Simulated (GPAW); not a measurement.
Property calculation of CH4BNSi

- system: CH4BNSi
- method: RPBE/real-space grid, RKS, scalar-relativistic datasets (GPAW 26.7.0)

The geometry comes from this level: GFN2-xTB.

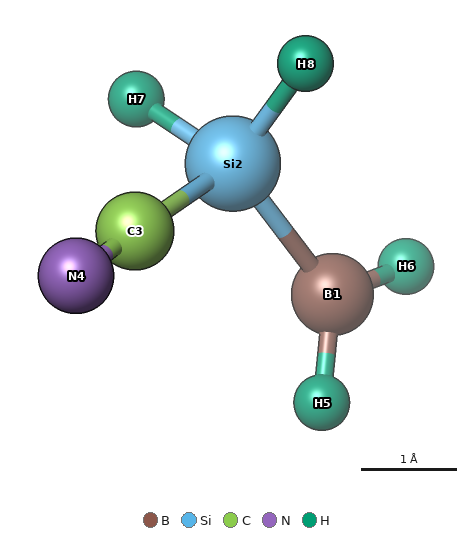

Figure 1. The structure (ball-and-stick view, seen at a tilt; atoms are numbered from 1 in the order of the input). Bond lengths as drawn: B–H 1.17 Å, B–Si 1.96 Å, C–N 1.15 Å, C–Si 1.87 Å and H–Si 1.47 Å.

The input (mol_sp.py)
```python
import numpy as np
from ase.io import read
from ase.units import Debye
from gpaw import GPAW

# Atomic positions
mol = read('mol.sdf')
mol.center(vacuum=4.5)

# DFT calculator
calc = GPAW(mode='fd', h=0.2, xc='RPBE', maxiter=100, txt='-')
mol.calc = calc

energy = mol.get_potential_energy()
print(f'Energy: {energy:.5f} eV')
forces = mol.get_forces()
print('Forces (eV/Ang)')
for symbol, f in zip(mol.symbols, forces):
    print(f'{symbol:2} {f[0]:9.4f} {f[1]:9.4f} {f[2]:9.4f}')
dipole = mol.get_dipole_moment() / Debye
print(f'Dipole: {np.linalg.norm(dipole):.3f} D')
homo, lumo = calc.get_homo_lumo()
print(f'HOMO: {homo:.3f} eV')
print(f'LUMO                    {lumo:.3f} eV')
print(f'Gap: {lumo - homo:.3f} eV')
```

File mol.sdf
```

     RDKit          3D

  8  7  0  0  0  0  0  0  0  0999 V2000
   -1.1718    0.8879   -0.3672 B   0  0  0  0  0  0  0  0  0  0  0  0
    0.2322   -0.0656    0.6049 Si  0  0  0  0  0  4  0  0  0  0  0  0
    1.2660   -1.1417   -0.5302 C   0  0  0  0  0  0  0  0  0  0  0  0
    1.8726   -1.7915   -1.2541 N   0  0  0  0  0  0  0  0  0  0  0  0
   -1.3884    0.7000   -1.5004 H   0  0  0  0  0  0  0  0  0  0  0  0
   -1.8379    1.6791    0.1799 H   0  0  0  0  0  0  0  0  0  0  0  0
   -0.2339   -1.0351    1.6136 H   0  0  0  0  0  0  0  0  0  0  0  0
    1.2611    0.7670    1.2535 H   0  0  0  0  0  0  0  0  0  0  0  0
  2  1  1  0
  3  2  1  0
  4  3  3  0
  5  1  1  0
  6  1  1  0
  7  2  1  0
  8  2  1  0
M  END
$$$$
```

Machine: 1 thread of AMD EPYC (Zen 3), 189 GiB of memory available, shared host.

Launched with:
```bash
python mol_sp.py > mol_sp.log
```

Log
```
__  _  _
 | _ |_)|_||  |
 |__||  | ||/\| - 26.7.0

units:  Angstrom and eV
cores:  1
OpenMP: False

Versions:
  Python: 3.12.14
  ASE:    3.29.0
  Numpy:  2.5.5
  Scipy:  1.18.1
  Libxc:  7.0.0

Input parameters:
  mode=FD(),
  h=0.2,
  maxiter=100,
  xc=XC(name='RPBE')

Diagonalizing LCAO Hamiltonian
Converting LCAO to fd mode
         .------------------------------.
        /|                              |
       / |                              |
      /  |                              |
     /   |                              |
    /    |                              |
   /     |                              |
  /      |                              |
 *       |                              |
 |       |              H               |
 |       |       H H                    |
 |       |        B  Si                 |
 |       |                              |
 |       |        H    C                |
 |       |              N               |
 |       .------------------------------.
 |      /                              /
 |     /                              /
 |    /                              /
 |   /                              /
 |  /                              /
 | /                              /
 |/                              /
 *------------------------------*

Atoms  # Å, Bohr magnetons
|   | symbol |        x |        y |        z |    initial magnetic moments |
|---|--------|----------|----------|----------|-----------------------------|
| 0 |      B | 5.166100 | 7.179400 | 5.633200 | ( 0.0000,  0.0000,  0.0000) |
| 1 |     Si | 6.570100 | 6.225900 | 6.605300 | ( 0.0000,  0.0000,  0.0000) |
| 2 |      C | 7.603900 | 5.149800 | 5.470200 | ( 0.0000,  0.0000,  0.0000) |
| 3 |      N | 8.210500 | 4.500000 | 4.746300 | ( 0.0000,  0.0000,  0.0000) |
| 4 |      H | 4.949500 | 6.991500 | 4.500000 | ( 0.0000,  0.0000,  0.0000) |
| 5 |      H | 4.500000 | 7.970600 | 6.180300 | ( 0.0000,  0.0000,  0.0000) |
| 6 |      H | 6.104000 | 5.256400 | 7.614000 | ( 0.0000,  0.0000,  0.0000) |
| 7 |      H | 7.599000 | 7.058500 | 7.253900 | ( 0.0000,  0.0000,  0.0000) |

Unit cell  # Å
| periodic |         x |         y |         z |   lengths |    angles |
|----------|-----------|-----------|-----------|-----------|-----------|
|       no | 12.710500 |  0.000000 |  0.000000 | 12.710500 | 90.000000 |
|       no |  0.000000 | 12.470600 |  0.000000 | 12.470600 | 90.000000 |
|       no |  0.000000 |  0.000000 | 12.114000 | 12.114000 | 90.000000 |

Number of symmetries: 1
Symmetry operations  # r_c * U_cc + t_c -> r_c
|   | kind |            matrix            |
|---|------|------------------------------|
| 0 |  E   |  1, 0, 0,  0, 1, 0,  0, 0, 1 |

BZ-sampling:
  Number of BZ points: 1
  Number of IBZ points: 1

  Monkhorst-Pack size: [1, 1, 1]
  Monkhorst-Pack shift: [0, 0, 0]

K-points  # in reciprocal-cell coordinates
|   |                                coordinates |     weight |
|---|--------------------------------------------|------------|
| 0 | (  0.00000000,   0.00000000,   0.00000000) | 1.00000000 |

Uniform wave function grid shape: (np.int64(63), np.int64(63), np.int64(59))
Spin-components: 1 (collinear spins)
Bands:           16
Projectors:      32
Spin-degeneracy: 2
Datatype:        float64

  Storage: CPU
  Wave functions: 29_973_888 bytes (29_973_888 per core)

Parallelization:
  kpt:    1
  domain: 1
  band:   1

Density:
  Valence electrons: 20.0
  Components: 1
  Grid points: [64 64 60]
  Charge: 0.0  # |e|

Potential:
  Grid points: [64 64 60]

species:
  B:
    name:    Boron
    Z:       5.0
    valence: 3
    core:    2
    charge:  0.0  # [|e|]
    file:    B.RPBE.gz
    compensation charges:
      type: gauss
      rc: 0.20  # [Å]
      lmax: 2
    cutoffs:
      filter: 1.14  # [Å]
      core: 1.38  # [Å]
    projectors
    | kind |    occ | energy [eV] | rcut [Å] |
    |------|--------|-------------|----------|
    |   2s |  2.000 |      -9.489 |    0.635 |
    |   2p |  1.000 |      -3.587 |    0.635 |
    |    s |        |      17.723 |    0.635 |
    |    p |        |      23.625 |    0.635 |
    |    d |        |       0.000 |    0.635 |

    Using partial waves for B as LCAO basis

  Si:
    name:    Silicon
    Z:       14.0
    valence: 4
    core:    10
    charge:  0.0  # [|e|]
    file:    Si.RPBE.gz
    compensation charges:
      type: gauss
      rc: 0.33  # [Å]
      lmax: 2
    cutoffs:
      filter: 1.86  # [Å]
      core: 2.06  # [Å]
    projectors
    | kind |    occ | energy [eV] | rcut [Å] |
    |------|--------|-------------|----------|
    |   3s |  2.000 |     -10.793 |    1.058 |
    |   3p |  2.000 |      -4.075 |    1.058 |
    |    s |        |      16.418 |    1.058 |
    |    p |        |      23.136 |    1.058 |
    |    d |        |       0.000 |    1.058 |

    Using partial waves for Si as LCAO basis

  C:
    name:    Carbon
    Z:       6.0
    valence: 4
    core:    2
    charge:  0.0  # [|e|]
    file:    C.RPBE.gz
    compensation charges:
      type: gauss
      rc: 0.20  # [Å]
      lmax: 2
    cutoffs:
      filter: 1.14  # [Å]
      core: 1.14  # [Å]
    projectors
    | kind |    occ | energy [eV] | rcut [Å] |
    |------|--------|-------------|----------|
    |   2s |  2.000 |     -13.815 |    0.635 |
    |   2p |  2.000 |      -5.254 |    0.635 |
    |    s |        |      13.396 |    0.635 |
    |    p |        |      21.957 |    0.635 |
    |    d |        |       0.000 |    0.635 |

    Using partial waves for C as LCAO basis

  N:
    name:    Nitrogen
    Z:       7.0
    valence: 5
    core:    2
    charge:  0.0  # [|e|]
    file:    N.RPBE.gz
    compensation charges:
      type: gauss
      rc: 0.18  # [Å]
      lmax: 2
    cutoffs:
      filter: 1.11  # [Å]
      core: 0.96  # [Å]
    projectors
    | kind |    occ | energy [eV] | rcut [Å] |
    |------|--------|-------------|----------|
    |   2s |  2.000 |     -18.658 |    0.603 |
    |   2p |  3.000 |      -7.050 |    0.529 |
    |    s |        |       8.553 |    0.603 |
    |    p |        |      20.161 |    0.529 |
    |    d |        |       0.000 |    0.577 |

    Using partial waves for N as LCAO basis

  H:
    name:    Hydrogen
    Z:       1.0
    valence: 1
    core:    0
    charge:  0.0  # [|e|]
    file:    H.RPBE.gz
    compensation charges:
      type: gauss
      rc: 0.15  # [Å]
      lmax: 2
    cutoffs:
      filter: 0.85  # [Å]
      core: 0.53  # [Å]
    projectors
    | kind |    occ | energy [eV] | rcut [Å] |
    |------|--------|-------------|----------|
    |   1s |  1.000 |      -6.572 |    0.476 |
    |    s |        |      20.639 |    0.476 |
    |    p |        |       0.000 |    0.476 |

    Using partial waves for H as LCAO basis

Reference energy: -11124.396372  # eV

eigensolver:
  PPCG
  Converge bands: occupied
  niter=2

density mixing:
  MSR1-Mixer
  Pratt-step length: 0.05
  Maximum mixing coefficient: 0.75
  Old densities: 10
  SVD Regularization: 0.005
  Good broyden scale: 1.0
  Trust region scale: 1.0
  Backstep threshold: 4.0
  History deletion threshold: 6.0
  Fourier metric: weight=20.0, sigma=0.015

occupation numbers:
  # Zero width

FastPoissonSolver using
    Stencil: 6*3+1=19 point O(h^6) finite-difference Laplacian
    FFT axes: []
    FST axes: [np.int64(2), np.int64(0), np.int64(1)]

xc functional:
  name: RPBE with 2 nearest neighbor stencil
interpolation: tri-quintic # 5. degree polynomial

Initialization done in: 8.089 s

convergence criteria:
- Maximum [total energy] change in last 3 cyles: 0.0005 eV / valence electron
- Maximum integral of absolute [dens]ity change: 0.0001 electrons / valence electron
- Maximum integral of absolute [eigenst]ate change: 4e-08 eV^2 / valence electron
maximum number of iterations: 100

SCF iterations
|iter     |     time |      energy | eigst |  dens |
|---------|----------|-------------|-------|-------|
|iter:   1| 00:00:11 |  -43.424032 | +1.24 |       |
|iter:   2| 00:00:16 |  -42.992529 | +0.11 | -0.58 |
|iter:   3| 00:00:20 |  -40.552215 | +0.40 | -0.61 |
|iter:   4| 00:00:25 |  -39.992791 | +0.46 | -0.99 |
|iter:   5| 00:00:30 |  -39.678325 | -0.13 | -1.21 |
|iter:   6| 00:00:35 |  -39.688796 | -1.15 | -1.65 |
|iter:   7| 00:00:39 |  -39.690764 | -2.18 | -2.10 |
|iter:   8| 00:00:44 |  -39.691040c| -3.08 | -2.54 |
|iter:   9| 00:00:48 |  -39.691044c| -3.86 | -3.17 |
|iter:  10| 00:00:53 |  -39.691047c| -4.76 | -3.82 |
|iter:  11| 00:00:58 |  -39.691048c| -5.39 | -4.29c|
|iter:  12| 00:01:03 |  -39.691048c| -6.15 | -4.86c|
|iter:  13| 00:01:08 |  -39.691048c| -6.77 | -5.19c|
|iter:  14| 00:01:12 |  -39.691048c| -7.51c| -5.76c|

Converged in 14 steps
SCF loop duration: 64.797 s (4.628 s/step)
Energy contributions relative to reference atoms: (reference = -11124.396372)

Energy contributions:
  Kinetic:          51.122576
  Coulomb:         -54.569302
  Zero:              0.665985
  External:          0.000000
  Xc:              -36.910307
  Entropy:           0.000000
  Spinorbit:         0.000000
  ----------------------------
  Free energy:     -39.691048
  Extrapolated:    -39.691048

dipole moment: (-0.552302, 0.536464, 0.422605)  # |e|*Ang

Fermi level: -6.085
Eigenvalues  # (at kpt = [0.000, 0.000, 0.000])
| band index |      eig [eV] | occ [0-2] |
|------------|---------------|-----------|
|          0 |       -22.533 |     2.000 |
|        ... |               |           |
|          2 |       -12.978 |     2.000 |
|          3 |       -10.919 |     2.000 |
|          4 |        -9.608 |     2.000 |
|          5 |        -9.360 |     2.000 |
|          6 |        -8.876 |     2.000 |
|          7 |        -8.331 |     2.000 |
|          8 |        -8.283 |     2.000 |
|          9 |        -7.963 |     2.000 |
|         10 |        -4.206 |     0.000 |
|         11 |        -1.206 |     0.000 |
|         12 |        -1.139 |     0.000 |
|         13 |        -0.707 |     0.000 |
|         14 |        -0.428 |     0.000 |
|         15 |         0.459 |     0.000 |

Gap: 3.758 eV
Transition (v -> c):
  (s=0, k=0, n=9, [0.00, 0.00, 0.00]) -> (s=0, k=0, n=10, [0.00, 0.00, 0.00])
No difference between direct/indirect transitions
vacuum-level: 0.000  # V
Energy: -39.69105 eV

Forces  # eV/Ang
|        x |        y |        z |
|----------|----------|----------|
| -0.26202 |  0.21617 | -0.05799 |  # B    0
|  0.96831 | -0.74586 | -0.02470 |  # Si   1
| -1.41565 |  1.43529 |  1.46923 |  # C    2
|  1.29734 | -1.54450 | -1.64573 |  # N    3
| -0.09539 | -0.17063 | -0.71280 |  # H    4
| -0.40655 |  0.49857 |  0.41033 |  # H    5
| -0.37859 | -0.18087 |  0.34800 |  # H    6
|  0.16518 |  0.47049 |  0.24350 |  # H    7

Force computation time: 0.193  # s
Forces (eV/Ang)
B    -0.2620    0.2162   -0.0580
Si    0.9683   -0.7459   -0.0247
C    -1.4156    1.4353    1.4692
N     1.2973   -1.5445   -1.6457
H    -0.0954   -0.1706   -0.7128
H    -0.4066    0.4986    0.4103
H    -0.3786   -0.1809    0.3480
H     0.1652    0.4705    0.2435
Dipole: 4.219 D
HOMO: -7.963 eV
LUMO                    -4.206 eV
Gap: 3.758 eV
```

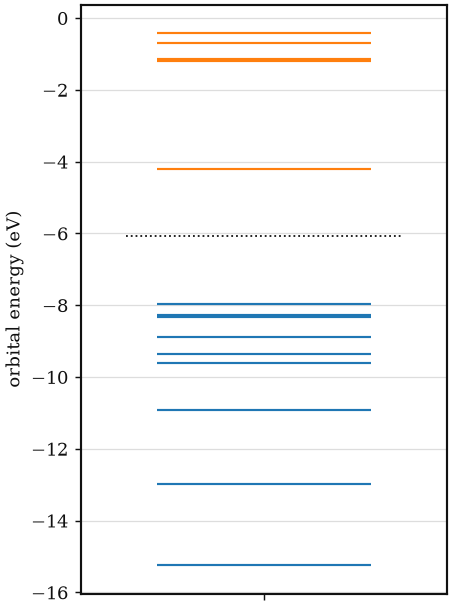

Figure 2. Orbital energies near the frontier; the dotted line parts filled from empty levels, and levels within 0.02 eV of each other stand side by side. Highest filled −7.96 eV, lowest empty −4.21 eV, 3.75 eV apart.

Key numbers

```tsv
quantity	value
outcome	converged
energy relative to the program's reference atoms	−39.6910 eV
largest force	2.603 eV/Å
HOMO	−7.96 eV
LUMO	−4.21 eV
dipole moment	4.22 D
wall time	75 s
peak memory	0.64 GiB
```
